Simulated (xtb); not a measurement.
C3H9AsSi: energy and gradient calculation

- system: C3H9AsSi, SMILES C=C(C)[SiH2][AsH2]
- method: GFN2-xTB (xtb 6.7.1)

The geometry comes from this level: GFN2-xTB.

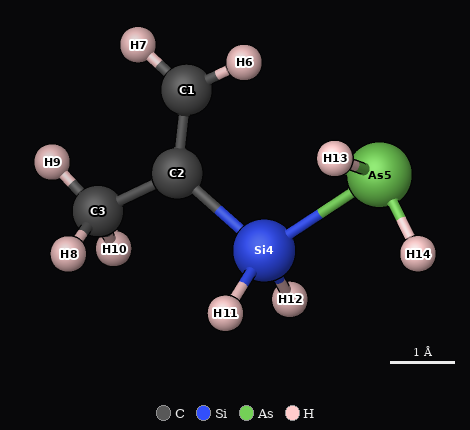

**Figure 1.** The input geometry (ball-and-stick view, seen at a tilt; atoms are numbered from 1 in the order of the input). Bond lengths as drawn: As–H 1.50 Å, As–Si 2.32 Å, C–C 1.32 to 1.50 Å, C–H 1.08 to 1.09 Å, C–Si 1.90 Å and H–Si 1.48 Å.

Input (start.xyz)
```
14

C      0.378880     1.593170     0.375120
C      0.173570     0.312590     0.645700
C      0.508630    -0.270040     1.982090
Si    -0.566500    -0.865790    -0.641080
As    -0.999580     0.304550    -2.602650
H      0.136550     2.015950    -0.593490
H      0.794920     2.283480     1.094790
H      1.236530    -1.071350     1.866780
H      0.916090     0.480490     2.657240
H     -0.383480    -0.702720     2.432100
H      0.351500    -2.014160    -0.767810
H     -1.816840    -1.417910    -0.081780
H      0.449750     0.315920    -2.988680
H     -1.180020    -0.964190    -3.378320
```

Command:
```bash
xtb start.xyz --grad --gfn 2 > run.log 2> xtb.err
```

The program's output
```
* xtb version 6.7.1
   ID    Z sym.   atoms
    1    6 C      1-3
    2   14 Si     4
    3   33 As     5
    4    1 H      6-14

           -------------------------------------------------
          |                Calculation Setup                |
           -------------------------------------------------

          program call               : xtb start.xyz --grad --gfn 2
          coordinate file            : start.xyz
          omp threads                :                     1

           -------------------------------------------------
          |                 G F N 2 - x T B                 |
           -------------------------------------------------

      * Hamiltonian:
        H0-scaling (s, p, d)           1.850000    2.230000    2.230000
        zeta-weighting                 0.500000
      * Dispersion:
        s8                             2.700000
        a1                             0.520000
        a2                             5.000000
        s9                             5.000000
      * Repulsion:
        kExp                           1.500000    1.000000
        rExp                           1.000000
      * Coulomb:
        alpha                          2.000000
        third order                    shell-resolved
        anisotropic                    true
        a3                             3.000000
        a5                             4.000000
        cn-shift                       1.200000
        cn-exp                         4.000000
        max-rad                        5.000000

          ...................................................
          :                      SETUP                      :
          :.................................................:
          :  # basis functions                  41          :
          :  # atomic orbitals                  39          :
          :  # shells                           21          :
          :  # electrons                        30          :
          :  max. iterations                   250          :
          :  Hamiltonian                  GFN2-xTB          :
          :  restarted?                      false          :
          :  GBSA solvation                  false          :
          :  PC potential                    false          :
          :  electronic temp.          300.0000000     K    :
          :  accuracy                    1.0000000          :
          :  -> integral cutoff          0.2500000E+02      :
          :  -> integral neglect         0.1000000E-07      :
          :  -> SCF convergence          0.1000000E-05 Eh   :
          :  -> wf. convergence          0.1000000E-03 e    :
          :  Broyden damping             0.4000000          :
          :  net charge                          0          :
          :  unpaired electrons                  0          :
          ...................................................

 iter      E             dE          RMSdq      gap      omega  full diag
   1    -15.1438535 -0.151439E+02  0.811E+00    4.46       0.0  T
   2    -15.2382324 -0.943789E-01  0.438E+00    3.59       1.0  T
   3    -15.2663340 -0.281016E-01  0.249E+00    3.76       1.0  T
   4    -15.2648352  0.149875E-02  0.128E+00    3.88       1.0  T
   5    -15.2671025 -0.226729E-02  0.717E-01    3.82       1.0  T
   6    -15.2693353 -0.223281E-02  0.449E-01    3.82       1.0  T
   7    -15.2698795 -0.544184E-03  0.144E-01    3.82       1.0  T
   8    -15.2698871 -0.757267E-05  0.592E-02    3.83       1.0  T
   9    -15.2698894 -0.230218E-05  0.246E-02    3.82       1.1  T
  10    -15.2698900 -0.668378E-06  0.780E-03    3.83       3.4  T
  11    -15.2698901 -0.233086E-07  0.317E-03    3.83       8.4  T
  12    -15.2698901 -0.241464E-07  0.923E-04    3.83      29.0  T
  13    -15.2698901 -0.378147E-09  0.503E-04    3.83      53.1  T

   *** convergence criteria satisfied after 13 iterations ***

         #    Occupation            Energy/Eh            Energy/eV
      -------------------------------------------------------------
         1        2.0000           -0.7224087             -19.6577
       ...           ...                  ...                  ...
         9        2.0000           -0.4440648             -12.0836
        10        2.0000           -0.4369081             -11.8889
        11        2.0000           -0.4311299             -11.7316
        12        2.0000           -0.4147570             -11.2861
        13        2.0000           -0.3976031             -10.8193
        14        2.0000           -0.3961713             -10.7804
        15        2.0000           -0.3658920              -9.9564 (HOMO)
        16                         -0.2252298              -6.1288 (LUMO)
        17                         -0.1872989              -5.0967
        18                         -0.1763017              -4.7974
        19                         -0.1615424              -4.3958
        20                         -0.1394521              -3.7947
       ...                                ...                  ...
        39                          1.2423054              33.8048
      -------------------------------------------------------------
                  HL-Gap            0.1406623 Eh            3.8276 eV
             Fermi-level           -0.2955609 Eh           -8.0426 eV

 SCC (total)                   0 d,  0 h,  0 min,  0.008 sec
 SCC setup                      ...        0 min,  0.000 sec (  0.932%)
 Dispersion                     ...        0 min,  0.000 sec (  0.609%)
 classical contributions        ...        0 min,  0.000 sec (  0.229%)
 integral evaluation            ...        0 min,  0.001 sec ( 15.258%)
 iterations                     ...        0 min,  0.004 sec ( 51.871%)
 molecular gradient             ...        0 min,  0.002 sec ( 30.204%)
 printout                       ...        0 min,  0.000 sec (  0.803%)

         :::::::::::::::::::::::::::::::::::::::::::::::::::::
         ::                     SUMMARY                     ::
         :::::::::::::::::::::::::::::::::::::::::::::::::::::
         :: total energy             -15.070320152605 Eh    ::
         :: gradient norm              0.000502679228 Eh/a0 ::
         :: HOMO-LUMO gap              3.827615554746 eV    ::
         ::.................................................::
         :: SCC energy               -15.269869237010 Eh    ::
         :: -> isotropic ES            0.013787835926 Eh    ::
         :: -> anisotropic ES          0.002538073202 Eh    ::
         :: -> anisotropic XC          0.007537689011 Eh    ::
         :: -> dispersion             -0.010189789426 Eh    ::
         :: repulsion energy           0.199549084406 Eh    ::
         :: add. restraining           0.000000000000 Eh    ::
         :: total charge               0.000000000000 e     ::
         :::::::::::::::::::::::::::::::::::::::::::::::::::::

           -------------------------------------------------
          |                Property Printout                |
           -------------------------------------------------

    * Orbital Energies and Occupations

         #    Occupation            Energy/Eh            Energy/eV
      -------------------------------------------------------------
         1        2.0000           -0.7224087             -19.6577
       ...           ...                  ...                  ...
         3        2.0000           -0.5878013             -15.9949
         4        2.0000           -0.5772825             -15.7087
         5        2.0000           -0.5266865             -14.3319
         6        2.0000           -0.4923971             -13.3988
         7        2.0000           -0.4848907             -13.1945
         8        2.0000           -0.4774749             -12.9928
         9        2.0000           -0.4440648             -12.0836
        10        2.0000           -0.4369081             -11.8889
        11        2.0000           -0.4311299             -11.7316
        12        2.0000           -0.4147570             -11.2861
        13        2.0000           -0.3976031             -10.8193
        14        2.0000           -0.3961713             -10.7804
        15        2.0000           -0.3658920              -9.9564 (HOMO)
        16                         -0.2252298              -6.1288 (LUMO)
        17                         -0.1872989              -5.0967
        18                         -0.1763017              -4.7974
        19                         -0.1615424              -4.3958
        20                         -0.1394521              -3.7947
        21                         -0.0965139              -2.6263
        22                         -0.0541446              -1.4734
        23                         -0.0424646              -1.1555
        24                          0.0124091               0.3377
        25                          0.0945541               2.5729
        26                          0.0995795               2.7097
       ...                                ...                  ...
        39                          1.2423054              33.8048
      -------------------------------------------------------------
                  HL-Gap            0.1406623 Eh            3.8276 eV
             Fermi-level           -0.2955609 Eh           -8.0426 eV

     #   Z          covCN         q      C6AA      α(0)
     1   6 C        2.861    -0.091    30.276     9.019
     2   6 C        2.833    -0.095    30.389     9.034
     3   6 C        3.768    -0.106    22.567     6.770
     4  14 Si       3.664     0.434    99.052    19.075
     5  33 As       2.869    -0.015   214.702    26.854
     6   1 H        0.925     0.033     2.547     2.496
     7   1 H        0.926     0.030     2.588     2.516
     8   1 H        0.925     0.037     2.485     2.465
     9   1 H        0.925     0.038     2.470     2.458
    10   1 H        0.925     0.036     2.507     2.476
    11   1 H        0.915    -0.089     5.200     3.567
    12   1 H        0.914    -0.105     5.759     3.754
    13   1 H        0.972    -0.049     4.060     3.149
    14   1 H        0.972    -0.057     4.250     3.222

 Mol. C6AA /au·bohr⁶  :       3225.856197
 Mol. C8AA /au·bohr⁸  :     125263.127792
 Mol. α(0) /au        :         96.853226

Wiberg/Mayer (AO) data.
largest (>0.10) Wiberg bond orders for each atom

 ---------------------------------------------------------------------------
     #   Z sym  total        # sym  WBO       # sym  WBO       # sym  WBO
 ---------------------------------------------------------------------------
     1   6 C    3.991 --     2 C    1.951     7 H    0.970     6 H    0.950
     2   6 C    3.963 --     1 C    1.951     3 C    1.043     4 Si   0.862
     3   6 C    3.997 --     2 C    1.043     9 H    0.981    10 H    0.976
                             8 H    0.976
     4  14 Si   3.609 --     5 As   0.963    11 H    0.864    12 H    0.863
                             2 C    0.862
     5  33 As   3.164 --    14 H    0.984    13 H    0.979     4 Si   0.963
     6   1 H    0.999 --     1 C    0.950
     7   1 H    0.999 --     1 C    0.970
     8   1 H    0.999 --     3 C    0.976
     9   1 H    0.997 --     3 C    0.981
    10   1 H    0.999 --     3 C    0.976
    11   1 H    0.992 --     4 Si   0.864
    12   1 H    0.989 --     4 Si   0.863
    13   1 H    0.998 --     5 As   0.979
    14   1 H    0.997 --     5 As   0.984
 ---------------------------------------------------------------------------

Topologies differ in total number of bonds
Writing topology from bond orders to xtbtopo.mol

molecular dipole:
                 x           y           z       tot (Debye)
 q only:       -0.067      -0.132       0.267
   full:        0.165      -0.211       0.301       1.024
molecular quadrupole (traceless):
                xx          xy          yy          xz          yz          zz
 q only:        1.005      -0.363       1.305       0.034      -0.557      -2.310
  q+dip:        0.289       0.688       1.829      -0.860       2.098      -2.118
   full:        0.780       1.225       0.434      -1.101       2.524      -1.214

           -------------------------------------------------
          | TOTAL ENERGY              -15.070320152605 Eh   |
          | GRADIENT NORM               0.000502679228 Eh/α |
          | HOMO-LUMO GAP               3.827615554746 eV   |
           -------------------------------------------------

------------------------------------------------------------------------
------------------------------------------------------------------------
 total:
 *  cpu-time:     0 d,  0 h,  0 min,  0.015 sec
 * ratio c/w:     1.000 speedup
 SCF:
 *  cpu-time:     0 d,  0 h,  0 min,  0.008 sec
 * ratio c/w:     1.000 speedup
```

Standard error
```
normal termination of xtb
```

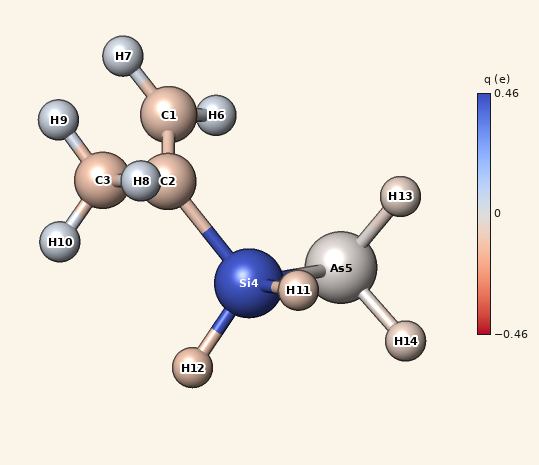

**Figure 2.** Mulliken charges, as the colour of each atom (ball-and-stick view, seen at a tilt; atoms are numbered from 1 in the order of the input). By element: C −0.11 to −0.09, Si +0.43, As −0.01 and H −0.11 to +0.04 e.

Results in brief

```json
{"quantity": "outcome", "value": "converged"}
{"quantity": "electrons treated", "value": "30"}
{"quantity": "total energy", "value": "−15.070320 hartree"}
{"quantity": "dispersion energy", "value": "−0.010190 hartree"}
{"quantity": "basis functions", "value": "41"}
{"quantity": "largest force", "value": "0.015 eV/Å"}
{"quantity": "HOMO", "value": "−9.96 eV"}
{"quantity": "LUMO", "value": "−6.13 eV"}
{"quantity": "dipole moment", "value": "1.02 D"}
{"quantity": "hardware", "value": "1 thread of Intel Xeon (Sapphire Rapids), 64 GiB of memory available, shared host"}
{"quantity": "peak memory", "value": "0.07 GiB"}
```
